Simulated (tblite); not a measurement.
Geometry relaxation of C3H5FLiO (charge +1) (part 1 of 2)

- system: C3H5FLiO, charge +1
- method: GFN2-xTB geometry optimisation, gas phase (tblite 0.8.0)

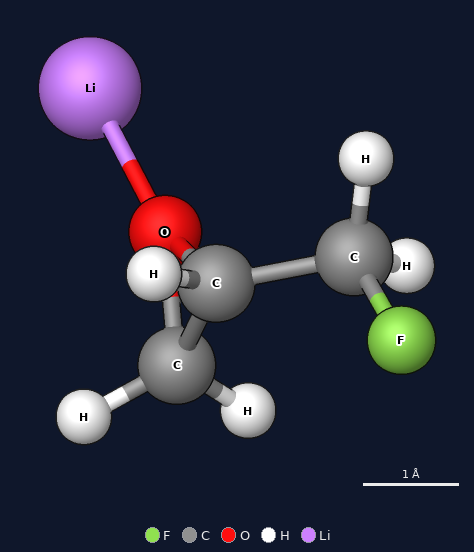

The structure as given in the input (ball-and-stick view, seen at a tilt). Sticks mark near contacts. Bond lengths as drawn: C–C 1.49 Å, C–F 1.39 Å, C–H 1.08 to 1.12 Å, C–O 1.41 to 1.42 Å and Li–O 2.03 Å.

**The input**
```
{"job": {"kind": "relax", "xc": "GFN2-xTB", "basis": "xTB"}, "charge": 1, "multiplicity": 1}
F      1.945400    -0.831600    -0.438400
C      1.183400     0.304600    -0.173700
C     -0.070000    -0.096900     0.532900
C     -1.321900    -0.275700    -0.251900
O     -1.099700     0.887900     0.518200
H      0.958100     0.837600    -1.092700
H      1.790800     0.962500     0.490800
H      0.045100    -0.613600     1.488600
H     -1.293000    -0.189400    -1.324900
H     -2.103600    -0.961700     0.168200
Li    -2.007200     2.562800     1.225700
```

The first line tells a small driver script what to run in tblite; the rest is the geometry in Å.

Machine: 1 CPU thread, shared host.

Launch command:
```bash
OMP_NUM_THREADS=1 python <driver script> task.json out
```

**Log**
```
step      E/eV     max force
  0    -479.71999    1.547
  1    -479.80232    0.821
  2    -479.82876    0.797
  3    -479.87080    0.705
  4    -479.90818    0.585
  5    -479.93754    0.423
  6    -479.95609    0.301
  7    -479.96610    0.264
  8    -479.97148    0.205
  9    -479.97474    0.136
 10    -479.97661    0.118
 11    -479.97757    0.074
 12    -479.97792    0.045
 13    -479.97813    0.037
 14    -479.97834    0.039
 15    -479.97855    0.054
 16    -479.97878    0.056
 17    -479.97903    0.049
 18    -479.97934    0.058
 19    -479.97966    0.051
 20    -479.97993    0.047
 21    -479.98017    0.048
 22    -479.98040    0.051
 23    -479.98065    0.048
 24    -479.98086    0.047
 25    -479.98101    0.032
 26    -479.98111    0.027
 27    -479.98122    0.034
 28    -479.98136    0.034
 29    -479.98152    0.035
 30    -479.98168    0.034
 31    -479.98182    0.037
 32    -479.98194    0.030
 33    -479.98202    0.023
 34    -479.98208    0.018
 35    -479.98211    0.013
 36    -479.98214    0.015
 37    -479.98216    0.012
 38    -479.98217    0.010
```

**Trajectory as extended XYZ (Å, eV, eV/Å), 39 frames, from step=0 to step=38**
```
11
Properties=species:S:1:pos:R:3:forces:R:3 step=0 energy=-479.71999
F     1.9454   -0.8316   -0.4384   -0.6050   0.9380   0.0530
C     1.1834    0.3046   -0.1737    1.1200  -0.2710   0.5460
C    -0.0700   -0.0969    0.5329   -1.2290   0.0080  -0.1820
C    -1.3219   -0.2757   -0.2519   -0.1500  -0.9660   1.1990
O    -1.0997    0.8879    0.5182   -0.2220   0.5920   0.2380
H     0.9581    0.8376   -1.0927    0.1120  -0.1140  -0.3900
H     1.7908    0.9625    0.4908   -0.0880  -0.3570  -0.3130
H     0.0451   -0.6136    1.4886   -0.0120   0.0270  -0.2270
H    -1.2930   -0.1894   -1.3249   -0.0180   0.1800  -0.1390
H    -2.1036   -0.9617    0.1682    0.6990   0.6280  -0.4790
Li   -2.0072    2.5628    1.2257    0.3930  -0.6650  -0.3070
11
Properties=species:S:1:pos:R:3:forces:R:3 step=1 energy=-479.80232
F     1.9367   -0.8182   -0.4376   -0.2180   0.3850  -0.0050
C     1.1994    0.3008   -0.1659   -0.1160   0.0340   0.0150
C    -0.0876   -0.0968    0.5303   -0.1230   0.1160   0.1100
C    -1.3240   -0.2895   -0.2348    0.0480  -0.1310  -0.0750
O    -1.1028    0.8964    0.5216   -0.3310   0.3270   0.1680
H     0.9597    0.8360   -1.0982    0.2130  -0.2430  -0.0350
H     1.7896    0.9574    0.4863    0.1250  -0.1150  -0.0030
H     0.0450   -0.6132    1.4853   -0.0740   0.0580  -0.1930
H    -1.2932   -0.1869   -1.3269   -0.0500   0.0790   0.4370
H    -2.0937   -0.9527    0.1614    0.1380   0.1450  -0.1120
Li   -2.0016    2.5533    1.2213    0.3890  -0.6560  -0.3050
11
Properties=species:S:1:pos:R:3:forces:R:3 step=2 energy=-479.82876
F     1.9311   -0.8087   -0.4376   -0.0330   0.0490  -0.0440
C     1.2007    0.3006   -0.1641   -0.3900   0.2230  -0.0080
C    -0.0933   -0.0947    0.5317    0.0220   0.2690   0.0540
C    -1.3236   -0.2946   -0.2326    0.1600   0.2720  -0.0550
O    -1.1094    0.9039    0.5252   -0.2450  -0.0010   0.0580
H     0.9638    0.8314   -1.1000    0.1780  -0.1890  -0.0150
H     1.7915    0.9543    0.4853    0.1400  -0.0350   0.0640
H     0.0436   -0.6121    1.4812   -0.0810   0.0250  -0.0730
H    -1.2942   -0.1849   -1.3196   -0.0400   0.0800   0.2970
H    -2.0892   -0.9483    0.1580   -0.0880  -0.0570   0.0200
Li   -1.9935    2.5398    1.2150    0.3780  -0.6360  -0.2970
11
Properties=species:S:1:pos:R:3:forces:R:3 step=3 energy=-479.87080
F     1.9215   -0.7930   -0.4387    0.1220  -0.3610  -0.0420
C     1.1948    0.3062   -0.1600   -0.4570   0.3560  -0.0220
C    -0.1041   -0.0841    0.5341    0.3830   0.3510   0.1560
C    -1.3189   -0.2958   -0.2267   -0.0930   0.5130  -0.0820
O    -1.1248    0.9143    0.5319   -0.0910  -0.2710  -0.0170
H     0.9741    0.8201   -1.1040    0.0590  -0.0010  -0.0620
H     1.7975    0.9484    0.4849    0.1080   0.0940   0.1350
H     0.0396   -0.6101    1.4737   -0.0850   0.0160   0.0730
H    -1.2965   -0.1796   -1.3034   -0.0080   0.1110  -0.0300
H    -2.0841   -0.9427    0.1530   -0.2710  -0.2470   0.1570
Li   -1.9716    2.5029    1.1978    0.3330  -0.5610  -0.2670
11
Properties=species:S:1:pos:R:3:forces:R:3 step=4 energy=-479.90818
F     1.9125   -0.7819   -0.4401    0.0880  -0.4980   0.0320
C     1.1841    0.3171   -0.1552   -0.1550   0.2740  -0.0720
C    -0.1090   -0.0678    0.5402    0.2710   0.3100   0.0710
C    -1.3185   -0.2910   -0.2208   -0.1650   0.5600   0.0370
O    -1.1422    0.9220    0.5392    0.1090  -0.4420  -0.0470
H     0.9854    0.8092   -1.1103   -0.0730   0.1950  -0.0970
H     1.8051    0.9438    0.4864    0.0510   0.1940   0.1420
H     0.0340   -0.6074    1.4669   -0.0520   0.0050   0.2370
H    -1.2989   -0.1718   -1.2884    0.0110   0.1500  -0.3310
H    -2.0821   -0.9400    0.1497   -0.3330  -0.3380   0.2320
Li   -1.9429    2.4544    1.1751    0.2490  -0.4110  -0.2040
11
Properties=species:S:1:pos:R:3:forces:R:3 step=5 energy=-479.93754
F     1.9047   -0.7788   -0.4400   -0.0410  -0.4040   0.1200
C     1.1762    0.3288   -0.1528    0.1730   0.1040  -0.0980
C    -0.1109   -0.0503    0.5460    0.1580   0.0680   0.0380
C    -1.3214   -0.2804   -0.2148   -0.2900   0.2460   0.0000
O    -1.1546    0.9226    0.5452    0.2060  -0.3130   0.0060
H     0.9933    0.8038   -1.1174   -0.1400   0.3060  -0.0840
H     1.8120    0.9430    0.4895   -0.0100   0.2180   0.0800
H     0.0287   -0.6049    1.4652   -0.0210   0.0530   0.2450
H    -1.3008   -0.1625   -1.2816    0.0070   0.1630  -0.3730
H    -2.0846   -0.9423    0.1502   -0.1830  -0.2310   0.1860
Li   -1.9150    2.4076    1.1530    0.1410  -0.2100  -0.1210
11
Properties=species:S:1:pos:R:3:forces:R:3 step=6 energy=-479.95609
F     1.9000   -0.7846   -0.4375   -0.1470  -0.1780   0.1530
C     1.1760    0.3357   -0.1539    0.2810  -0.0630  -0.0650
C    -0.1083   -0.0418    0.5497   -0.0520  -0.1430  -0.0890
C    -1.3287   -0.2718   -0.2132   -0.1460  -0.0580  -0.0230
O    -1.1566    0.9178    0.5484    0.1700  -0.0700   0.0750
H     0.9944    0.8071   -1.1219   -0.1160   0.2770  -0.0260
H     1.8150    0.9468    0.4923   -0.0320   0.1690  -0.0040
H     0.0259   -0.6026    1.4687    0.0070   0.0890   0.1680
H    -1.3015   -0.1553   -1.2847   -0.0220   0.1440  -0.2100
H    -2.0888   -0.9474    0.1539   -0.0220  -0.0760   0.0920
Li   -1.8998    2.3827    1.1408    0.0780  -0.0910  -0.0710
11
Properties=species:S:1:pos:R:3:forces:R:3 step=7 energy=-479.96610
F     1.8962   -0.7923   -0.4334   -0.1580  -0.0230   0.1300
C     1.1806    0.3372   -0.1563    0.1570  -0.1130  -0.0180
C    -0.1067   -0.0418    0.5493   -0.0750  -0.2270  -0.1120
C    -1.3343   -0.2684   -0.2144   -0.0160  -0.2030  -0.0440
O    -1.1530    0.9133    0.5507    0.0750   0.0840   0.0830
H     0.9919    0.8147   -1.1236   -0.0490   0.1780   0.0470
H     1.8154    0.9524    0.4937   -0.0340   0.0940  -0.0610
H     0.0251   -0.5999    1.4742    0.0170   0.1090   0.0480
H    -1.3022   -0.1498   -1.2909   -0.0550   0.1130  -0.0250
H    -2.0919   -0.9519    0.1579    0.0790   0.0400   0.0070
Li   -1.8935    2.3731    1.1355    0.0590  -0.0530  -0.0550
11
Properties=species:S:1:pos:R:3:forces:R:3 step=8 energy=-479.97148
F     1.8916   -0.7976   -0.4289   -0.1060   0.0240   0.0850
C     1.1846    0.3368   -0.1579   -0.0010  -0.0770   0.0150
C    -0.1064   -0.0453    0.5471   -0.0590  -0.1720  -0.0950
C    -1.3375   -0.2691   -0.2160    0.0890  -0.1510  -0.0210
O    -1.1499    0.9118    0.5532    0.0340   0.0340   0.0190
H     0.9898    0.8220   -1.1236    0.0020   0.0870   0.1000
H     1.8151    0.9573    0.4936   -0.0390   0.0310  -0.0850
H     0.0249   -0.5964    1.4780    0.0230   0.0940  -0.0200
H    -1.3037   -0.1446   -1.2945   -0.0750   0.0820   0.0730
H    -2.0927   -0.9541    0.1606    0.0900   0.0670  -0.0290
Li   -1.8883    2.3658    1.1310    0.0410  -0.0190  -0.0410
11
Properties=species:S:1:pos:R:3:forces:R:3 step=9 energy=-479.97474
F     1.8871   -0.8010   -0.4246   -0.0380   0.0160   0.0370
C     1.1864    0.3355   -0.1586   -0.1090  -0.0200   0.0350
C    -0.1070   -0.0502    0.5441    0.0210  -0.0690  -0.0300
C    -1.3376   -0.2715   -0.2171    0.0930  -0.0670  -0.0210
O    -1.1472    0.9106    0.5548    0.0060  -0.0330  -0.0360
H     0.9886    0.8281   -1.1217    0.0270   0.0210   0.1080
H     1.8143    0.9610    0.4919   -0.0430  -0.0120  -0.0770
H     0.0252   -0.5925    1.4802    0.0260   0.0560  -0.0460
H    -1.3061   -0.1397   -1.2956   -0.0780   0.0550   0.0970
H    -2.0919   -0.9546    0.1618    0.0630   0.0480  -0.0370
Li   -1.8842    2.3608    1.1274    0.0300   0.0040  -0.0310
11
Properties=species:S:1:pos:R:3:forces:R:3 step=10 energy=-479.97661
F     1.8837   -0.8026   -0.4215    0.0060  -0.0020   0.0050
C     1.1855    0.3345   -0.1582   -0.1130   0.0120   0.0310
C    -0.1071   -0.0539    0.5419    0.0470   0.0210   0.0130
C    -1.3361   -0.2740   -0.2179    0.0690   0.0040  -0.0100
O    -1.1456    0.9092    0.5551   -0.0040  -0.0700  -0.0550
H     0.9885    0.8320   -1.1187    0.0240  -0.0080   0.0800
H     1.8130    0.9628    0.4895   -0.0380  -0.0250  -0.0450
H     0.0258   -0.5893    1.4806    0.0300   0.0100  -0.0280
H    -1.3089   -0.1357   -1.2945   -0.0660   0.0370   0.0580
H    -2.0902   -0.9539    0.1618    0.0220   0.0040  -0.0240
Li   -1.8809    2.3574    1.1245    0.0220   0.0190  -0.0240
11
Properties=species:S:1:pos:R:3:forces:R:3 step=11 energy=-479.97757
F     1.8817   -0.8031   -0.4196    0.0200  -0.0090  -0.0100
C     1.1834    0.3341   -0.1573   -0.0530   0.0140   0.0160
C    -0.1066   -0.0555    0.5410    0.0390   0.0510   0.0360
C    -1.3341   -0.2757   -0.2183    0.0230   0.0190  -0.0040
O    -1.1450    0.9075    0.5544   -0.0120  -0.0460  -0.0360
H     0.9889    0.8340   -1.1158    0.0060  -0.0110   0.0350
H     1.8116    0.9632    0.4874   -0.0250  -0.0180  -0.0070
H     0.0267   -0.5873    1.4802    0.0320  -0.0210  -0.0020
H    -1.3118   -0.1328   -1.2928   -0.0480   0.0250   0.0050
H    -2.0887   -0.9534    0.1612   -0.0010  -0.0290  -0.0120
Li   -1.8785    2.3556    1.1222    0.0190   0.0250  -0.0210
11
Properties=species:S:1:pos:R:3:forces:R:3 step=12 energy=-479.97792
F     1.8812   -0.8031   -0.4191    0.0130  -0.0040  -0.0090
C     1.1819    0.3341   -0.1567    0.0000   0.0040   0.0040
C    -0.1060   -0.0552    0.5414    0.0070   0.0350   0.0280
C    -1.3331   -0.2762   -0.2184    0.0010   0.0060   0.0010
O    -1.1451    0.9063    0.5537   -0.0140  -0.0120  -0.0090
H     0.9892    0.8344   -1.1142   -0.0070  -0.0030   0.0060
H     1.8107    0.9630    0.4864   -0.0110  -0.0050   0.0140
H     0.0276   -0.5870    1.4800    0.0300  -0.0280   0.0120
H    -1.3136   -0.1313   -1.2920   -0.0350   0.0180  -0.0190
H    -2.0880   -0.9536    0.1607   -0.0010  -0.0370  -0.0070
Li   -1.8772    2.3553    1.1209    0.0180   0.0260  -0.0210
11
Properties=species:S:1:pos:R:3:forces:R:3 step=13 energy=-479.97813
F     1.8811   -0.8031   -0.4191    0.0040   0.0030  -0.0060
C     1.1813    0.3341   -0.1563    0.0270  -0.0030   0.0000
C    -0.1056   -0.0544    0.5421   -0.0130   0.0070   0.0140
C    -1.3325   -0.2765   -0.2185   -0.0120  -0.0090   0.0000
O    -1.1455    0.9056    0.5532   -0.0150   0.0130   0.0130
H     0.9892    0.8345   -1.1132   -0.0130   0.0020  -0.0090
H     1.8100    0.9628    0.4863    0.0000   0.0030   0.0240
H     0.0286   -0.5874    1.4801    0.0240  -0.0230   0.0120
H    -1.3153   -0.1302   -1.2919   -0.0250   0.0120  -0.0200
H    -2.0876   -0.9543    0.1602    0.0070  -0.0320  -0.0070
Li   -1.8762    2.3556    1.1199    0.0180   0.0260  -0.0200
11
Properties=species:S:1:pos:R:3:forces:R:3 step=14 energy=-479.97834
F     1.8812   -0.8032   -0.4191   -0.0050   0.0110  -0.0020
C     1.1810    0.3341   -0.1559    0.0350  -0.0040  -0.0020
C    -0.1054   -0.0536    0.5430   -0.0270  -0.0210  -0.0060
C    -1.3321   -0.2769   -0.2186   -0.0180  -0.0150   0.0010
O    -1.1461    0.9051    0.5529   -0.0130   0.0220   0.0300
H     0.9890    0.8347   -1.1124   -0.0150   0.0040  -0.0170
H     1.8093    0.9626    0.4865    0.0110   0.0090   0.0290
H     0.0302   -0.5882    1.4804    0.0140  -0.0120   0.0030
H    -1.3175   -0.1288   -1.2922   -0.0130   0.0040  -0.0090
H    -2.0871   -0.9558    0.1596    0.0150  -0.0240  -0.0080
Li   -1.8748    2.3566    1.1184    0.0170   0.0260  -0.0200
11
Properties=species:S:1:pos:R:3:forces:R:3 step=15 energy=-479.97855
F     1.8812   -0.8031   -0.4192   -0.0090   0.0160   0.0010
C     1.1811    0.3341   -0.1555    0.0230   0.0010   0.0000
C    -0.1055   -0.0531    0.5439   -0.0250  -0.0410  -0.0250
C    -1.3320   -0.2774   -0.2188   -0.0210  -0.0110   0.0020
O    -1.1470    0.9047    0.5531   -0.0080   0.0130   0.0400
H     0.9884    0.8350   -1.1118   -0.0110   0.0030  -0.0170
H     1.8088    0.9627    0.4874    0.0170   0.0090   0.0270
H     0.0321   -0.5893    1.4808   -0.0010   0.0010  -0.0100
H    -1.3202   -0.1271   -1.2926   -0.0010  -0.0040   0.0070
H    -2.0863   -0.9580    0.1589    0.0200  -0.0140  -0.0070
Li   -1.8730    2.3582    1.1164    0.0160   0.0260  -0.0190
11
Properties=species:S:1:pos:R:3:forces:R:3 step=16 energy=-479.97878
F     1.8811   -0.8029   -0.4192   -0.0080   0.0180   0.0020
C     1.1814    0.3342   -0.1550    0.0000   0.0110   0.0020
C    -0.1059   -0.0533    0.5444   -0.0110  -0.0420  -0.0350
C    -1.3323   -0.2780   -0.2190   -0.0170   0.0010   0.0040
O    -1.1480    0.9042    0.5541   -0.0020  -0.0100   0.0400
H     0.9876    0.8355   -1.1112   -0.0040   0.0000  -0.0090
H     1.8084    0.9630    0.4888    0.0160   0.0030   0.0190
H     0.0342   -0.5904    1.4810   -0.0170   0.0100  -0.0240
H    -1.3232   -0.1254   -1.2929    0.0100  -0.0100   0.0220
H    -2.0851   -0.9606    0.1580    0.0180  -0.0080  -0.0030
Li   -1.8707    2.3605    1.1139    0.0150   0.0250  -0.0180
11
Properties=species:S:1:pos:R:3:forces:R:3 step=17 energy=-479.97903
F     1.8809   -0.8024   -0.4192   -0.0030   0.0170   0.0030
C     1.1817    0.3347   -0.1545   -0.0250   0.0210   0.0030
C    -0.1065   -0.0541    0.5443    0.0100  -0.0270  -0.0340
C    -1.3329   -0.2786   -0.2190   -0.0110   0.0130   0.0070
O    -1.1492    0.9032    0.5558    0.0040  -0.0360   0.0330
H     0.9866    0.8360   -1.1108    0.0060   0.0000   0.0020
H     1.8083    0.9632    0.4907    0.0080  -0.0050   0.0050
H     0.0363   -0.5916    1.4808   -0.0310   0.0110  -0.0350
H    -1.3264   -0.1236   -1.2929    0.0180  -0.0130   0.0300
H    -2.0834   -0.9639    0.1569    0.0080  -0.0040   0.0040
Li   -1.8676    2.3636    1.1105    0.0140   0.0240  -0.0170
11
Properties=species:S:1:pos:R:3:forces:R:3 step=18 energy=-479.97934
F     1.8805   -0.8012   -0.4192    0.0050   0.0130   0.0010
C     1.1817    0.3357   -0.1537   -0.0410   0.0240   0.0010
C    -0.1071   -0.0555    0.5435    0.0280  -0.0010  -0.0220
C    -1.3339   -0.2791   -0.2189   -0.0010   0.0170   0.0090
O    -1.1507    0.9015    0.5587    0.0090  -0.0540   0.0200
H     0.9856    0.8366   -1.1104    0.0160   0.0040   0.0120
H     1.8083    0.9635    0.4932   -0.0070  -0.0120  -0.0100
H     0.0381   -0.5928    1.4798   -0.0400   0.0030  -0.0370
H    -1.3300   -0.1217   -1.2923    0.0240  -0.0100   0.0270
H    -2.0813   -0.9679    0.1558   -0.0070  -0.0030   0.0140
Li   -1.8636    2.3676    1.1060    0.0140   0.0210  -0.0150
11
Properties=species:S:1:pos:R:3:forces:R:3 step=19 energy=-479.97966
F     1.8801   -0.7995   -0.4191    0.0130   0.0070  -0.0010
C     1.1811    0.3371   -0.1528   -0.0380   0.0160  -0.0040
C    -0.1075   -0.0570    0.5424    0.0310   0.0230  -0.0010
C    -1.3351   -0.2794   -0.2184    0.0080   0.0080   0.0100
O    -1.1523    0.8989    0.5624    0.0070  -0.0490   0.0080
H     0.9848    0.8373   -1.1099    0.0210   0.0160   0.0160
H     1.8083    0.9634    0.4957   -0.0210  -0.0130  -0.0230
H     0.0392   -0.5941    1.4780   -0.0400  -0.0150  -0.0280
H    -1.3332   -0.1198   -1.2911    0.0250  -0.0040   0.0150
H    -2.0791   -0.9722    0.1547   -0.0200  -0.0030   0.0220
Li   -1.8588    2.3720    1.1008    0.0140   0.0160  -0.0140
11
Properties=species:S:1:pos:R:3:forces:R:3 step=20 energy=-479.97993
F     1.8798   -0.7977   -0.4191    0.0160   0.0020  -0.0030
C     1.1802    0.3386   -0.1522   -0.0170   0.0020  -0.0100
C    -0.1075   -0.0580    0.5413    0.0160   0.0290   0.0170
C    -1.3360   -0.2798   -0.2178    0.0120  -0.0100   0.0080
O    -1.1536    0.8961    0.5660    0.0010  -0.0240  -0.0010
H     0.9846    0.8382   -1.1093    0.0190   0.0280   0.0110
H     1.8080    0.9632    0.4975   -0.0280  -0.0060  -0.0250
H     0.0392   -0.5956    1.4759   -0.0310  -0.0330  -0.0110
H    -1.3353   -0.1183   -1.2898    0.0220   0.0010   0.0010
H    -2.0775   -0.9759    0.1542   -0.0240  -0.0010   0.0250
Li   -1.8543    2.3758    1.0959    0.0140   0.0110  -0.0130
```

Cost: the GFN2-xTB geometry optimisation behind this (11 atoms in its input) took 0.11 s on one thread of Arm Neoverse V2. The machine was shared, so the time is rough.
